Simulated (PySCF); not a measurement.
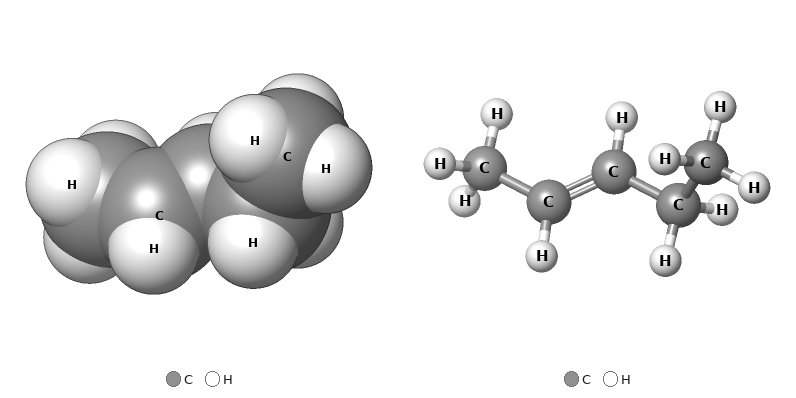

Two views of one molecule.

The geometry was computed by an optimisation with PBE0-D3(BJ)/def2-SVP. No frequency run is at hand to confirm it as a minimum.

Identify the structure.

It has 15 atoms: 5 carbon and 10 hydrogen (C₅H₁₀). Its SMILES string is `C/C=C/CC`. It has no ring. Among its groups: alkene. This geometry has C1 symmetry. Coordination: 3 C tetrahedral; 2 C trigonal planar.

Run time: the PBE0-D3(BJ)/def2-SVP geometry optimisation behind this (15 atoms in its input) took 36 s of wall time on one thread (processor not recorded).
